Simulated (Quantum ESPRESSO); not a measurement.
# Bands of SrBr₂ along high-symmetry lines

A single layer of SrBr₂ with a hexagonal cell, 3.1 Å from its lowest to its highest nuclei, a = 4.601 Å in the plane. The bands below were computed with PBE and spin–orbit coupling in Quantum ESPRESSO (a plane-wave cutoff of 762 eV). Dots are the computed points. Zero is the top of the valence band.

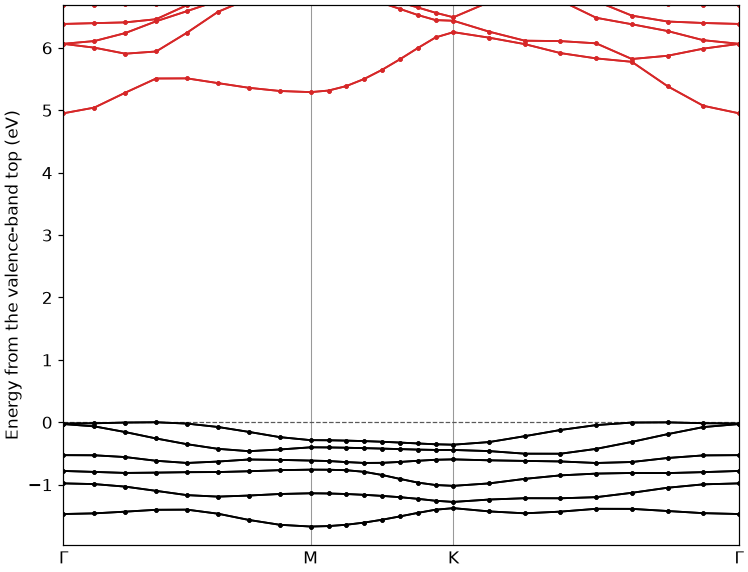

Along this path the valence-band top lies between Γ and M (about 38 % of the way from Γ) and the conduction-band bottom at Γ. That makes an indirect gap of 4.95 eV. Vertical transitions start at 4.97 eV, at Γ. Another maximum, between Γ and K (about 25 % of the way from Γ), lies only 2 meV lower. The top valence bands (6 of them) reach down to −1.7 eV. PBE as a rule gives too small a gap, so the measured one is probably larger.

| point | highest filled (eV) | lowest empty (eV) | difference (eV) |
| --- | --- | --- | --- |
| Γ | −0.02 | 4.95 | 4.97 |
| M | −0.29 | 5.29 | 5.58 |
| K | −0.36 | 6.25 | 6.61 |

Wall times in the study that this comes from, which may hold more runs than are used here (Quantum ESPRESSO's pw.x, PBE, spin-orbit, SrBr2, 3 atoms, cutoff 56 Ry), all on 4 MPI ranks of Arm Neoverse V2, shared host:

| run | k-mesh | wall time |
| --- | --- | --- |
| SCF | 9×9×1 | 58 s |
| bands at fixed density | – | 55 s |

Each time is that of one step. Some steps read the files of earlier runs, which need not all be listed here.

[This study's Quantum ESPRESSO runs used version 7.5.]
